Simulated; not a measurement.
AlSiH$_{4}$ClF$_{2}$: several calculations on one system

Part 1: Relaxation

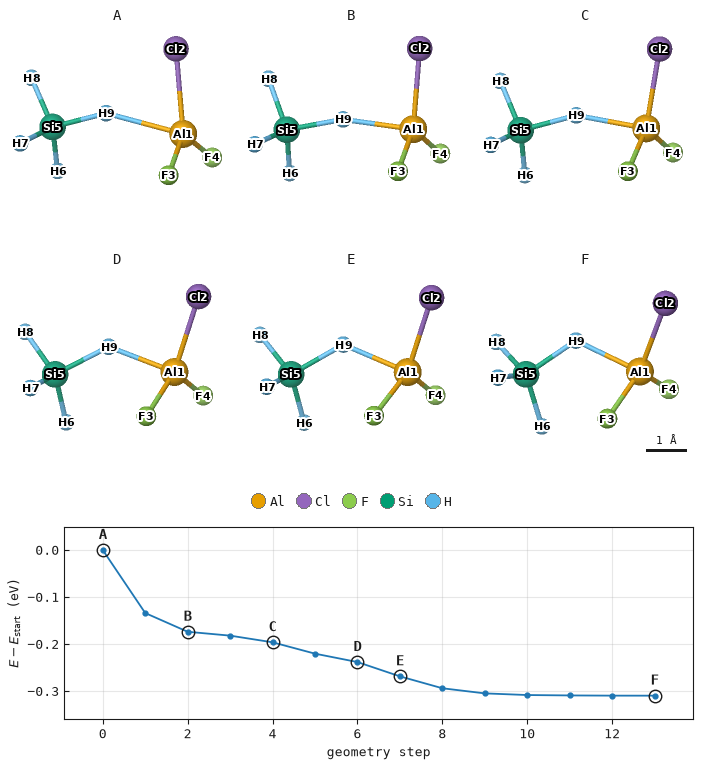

Frames of a relaxation of AlSiH$_{4}$ClF$_{2}$, marked on the history of the run. A ball-and-stick model, seen at a tilt.

The run was meant to prepare an end point of a later path (reaction) calculation, from a guessed geometry; whether the relaxed structure still is that end point isn't judged here.

Level of theory: RKS PBE/def2-SVP.

Input
```yaml
crystal:
  periodic: [false, false, false]
  atoms:
    - { symbol: Al, position_ang: [-0.025223, 0.385648, 0.121047] }
    - { symbol: Cl, position_ang: [0.002063, 0.851621, 2.254907] }
    - { symbol: F, position_ang: [1.396142, 0.30125, -0.741744] }
    - { symbol: F, position_ang: [-1.47213, 0.353917, -0.702079] }
    - { symbol: Si, position_ang: [0.134783, -2.963055, 1.159723] }
    - { symbol: H, position_ang: [-0.667356, -3.511039, 0.019032] }
    - { symbol: H, position_ang: [1.582272, -3.325387, 1.024285] }
    - { symbol: H, position_ang: [-0.422841, -3.395282, 2.482325] }
    - { symbol: H, position_ang: [0.035692, -1.478672, 1.138503] }
basis:
  gaussian: { orbitals: def2-SVP }
hamiltonian:
  xc: pbe
relax:
  f_tol: 0.03
  max_steps: 50
```

Run as
```bash
dft run input.yaml --threads 2 --pin off --max-ram 3072MiB --backend cpu --events-out ev --progress --plain --runs-dir out
```

**What happens along the run?**

After 13 geometry steps the energy has fallen by 0.310 eV. The largest force component goes from 1.4 to 0.024 eV/Å. F3 moves most after the best rigid fit: 0.91 Å. By element the largest moves are F 0.91 Å, Cl 0.83 Å, H 0.72 Å, Al 0.36 Å, Si 0.18 Å. Among the contacts that change: Al1–H9 2.125 → 1.935 Å, Al1–Cl2 2.184 → 2.098 Å, Si5–H9 1.488 → 1.544 Å, Al1–F3 1.665 → 1.682 Å. Bond angles that change, for instance: H8–Si5–H9 106.0° → 101.9°, H6–Si5–H7 111.1° → 114.3°. The run took 17 s on 2 threads of Intel(R) Xeon(R) 6975P-C (Granite Rapids), on a shared host, peak memory 0.16 GiB. From step 0 to 2: Cl2 moves most (0.27 Å), energy −0.174 eV. From step 2 to 4: Cl2 moves most (0.18 Å), energy −0.022 eV. From step 4 to 6: F3 moves most (0.39 Å), energy −0.042 eV. From step 6 to 7: F3 moves most (0.20 Å), energy −0.030 eV. From step 7 to 13: H6 moves most (0.30 Å), energy −0.041 eV.

Part 2: Relaxation

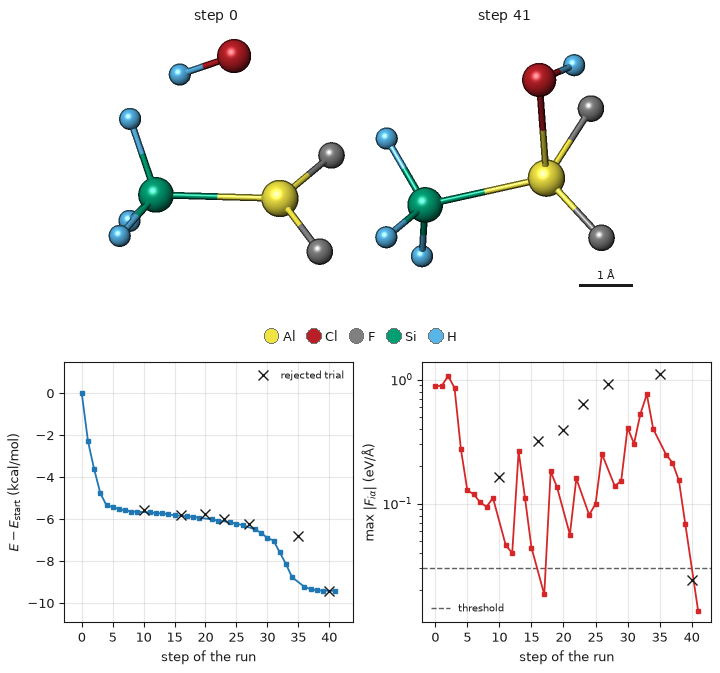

First and last geometry of a relaxation of AlSiH$_{4}$ClF$_{2}$, with the history of the run. A ball-and-stick model, seen at a tilt.

The run was meant to prepare an end point of a later path (reaction) calculation, from a guessed geometry; whether the relaxed structure still is that end point isn't judged here.

The calculation used an electronic-structure code, RKS PBE/def2-SVP. (no spin polarisation; force threshold 0.03 eV/Å; at most 50 steps)

**Read the history and describe the run.**

It converged. The energy falls by 9.41 kcal/mol in 34 accepted moves (41 points after the start). The largest force component goes from 0.89 to 0.014 eV/Å. The line search rejected the trial steps at points 10, 16, 20, 23, 27, 35, 40 of the run, counted from 0. The forces were under the threshold at step 17 (counted from 0), but the run went on from there. The atom that moves furthest after the best rigid fit is an H atom (2.03 Å). Largest moves by element: H 2.03 Å, F 1.22 Å, Al 0.64 Å, Cl 0.58 Å, Si 0.43 Å. Among the contacts that change: Al–H 3.216 → 2.289 Å, Al–Cl 3.420 → 2.577 Å, Al–Si 2.350 → 2.429 Å, Al–F 1.674 → 1.736 Å. New bonds form, among them: Al–Cl (3.42 → 2.58 Å). Bond angles that change, for instance: F–Al–F 117.4° → 112.6°, H–Si–H 105.4° → 108.1°, Al–Si–H 112.5° → 110.2°. Among other motions, groups turn about Al–Si by about 40°. Cost: 46 s on 2 threads of Intel(R) Xeon(R) 6975P-C (Granite Rapids), on a shared host, peak memory 0.16 GiB.

Part 3: Path

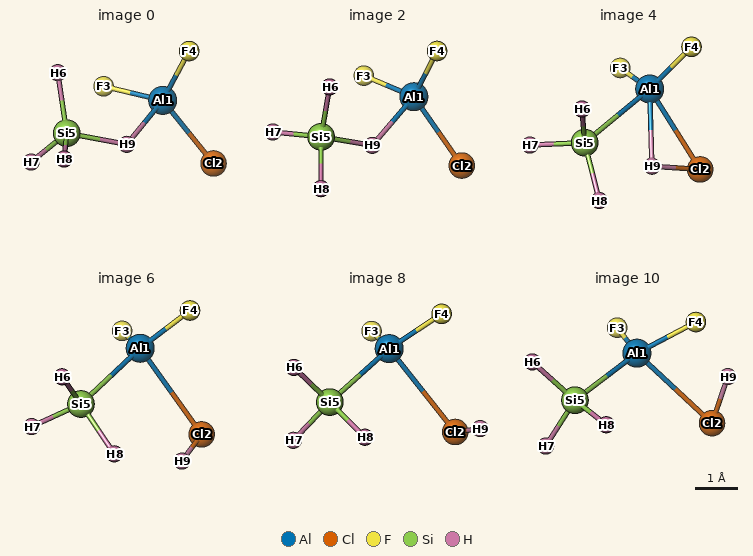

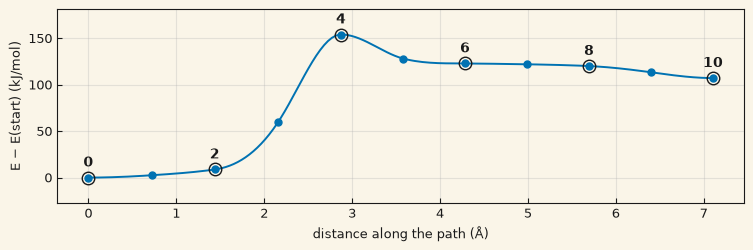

NEB run on AlSiH₄ClF₂. Images are numbered from 0 (start) to 10 (end). The picture is a ball-and-stick view, seen from a free direction.

Computed with an electronic-structure code, RKS PBE/def2-SVP. Settings: 9 movable images; climbing image; force threshold 0.05 eV/Å; iteration limit 60; starting path through a guess of the saddle point.

> Describe the mechanism and the energy profile.

The highest point, image 4, lies 154.0 kJ/mol above the start and 46.9 kJ/mol above the end; the end is at +107.1 kJ/mol relative to the start. Breaking: Si5–H9 (1.54 → 2.03 at the top → 4.06 Å). Forming: Al1–Si5 (3.03 → 2.55 at the top → 2.43 Å), Cl2–H9 (2.99 → 1.50 at the top → 1.35 Å). The band converged in 18 iterations, with a climbing image at the top.

The run took 2.7 min on 2 threads of Intel(R) Xeon(R) 6975P-C (Granite Rapids), with other jobs on the host, peak memory 0.16 GiB.
